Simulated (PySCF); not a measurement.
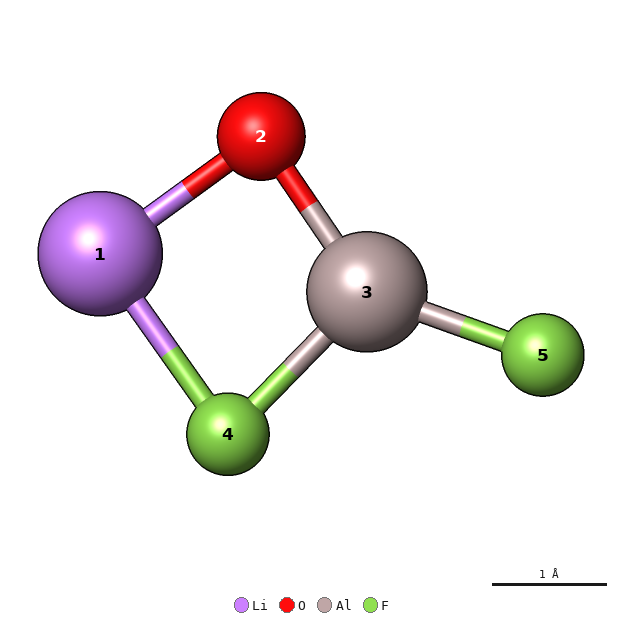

Atoms carry their numbers in the input. The computed structure is the end point of a PBE-D4/def2-SVP optimisation. No frequency run is at hand to confirm it as a minimum.

Which atoms are bonded, and how long are the bonds?

```json
{"bond": "Li1–O2", "length (Å)": "1.758"}
{"bond": "Li1–F4", "length (Å)": "1.961"}
{"bond": "O2–Al3", "length (Å)": "1.667"}
{"bond": "Al3–F4", "length (Å)": "1.754"}
{"bond": "Al3–F5", "length (Å)": "1.667"}
```

Time and hardware: the run behind this (5 atoms in its input) took 8.9 min on 2 threads of AMD EPYC 7B13. The host was shared with other jobs, which can slow a run.
